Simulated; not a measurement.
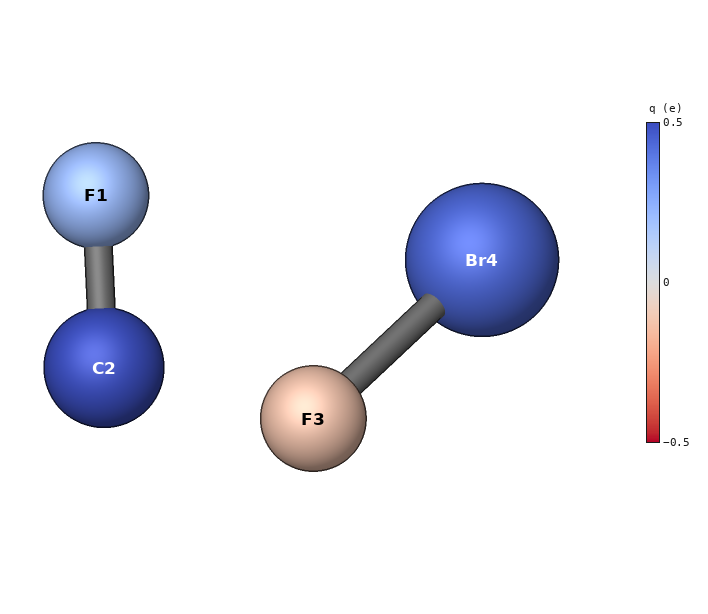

Atoms are coloured by their Mulliken charges. Charge +1, singlet. Computed geometry: PBE0-D4/def2-TZVP optimisation. No frequency run is at hand to confirm it as a minimum. Properties computed with RKS PBE0-D4/def2-TZVP.

List the Mulliken charges.

```json
{"atom": "F1", "value (e)": "0.20"}
{"atom": "C2", "value (e)": "0.49"}
{"atom": "F3", "value (e)": "−0.12"}
{"atom": "Br4", "value (e)": "0.43"}
```

Mulliken values depend strongly on the basis set and can even reverse the polarity of a bond.

Run time: a run of the PBE0-D4/def2-TZVP calculation behind this (4 atoms in its input) took 35 s (wall time) on 2 threads of Arm Neoverse V2. The host was shared, so the time is rough. The program was a development build.
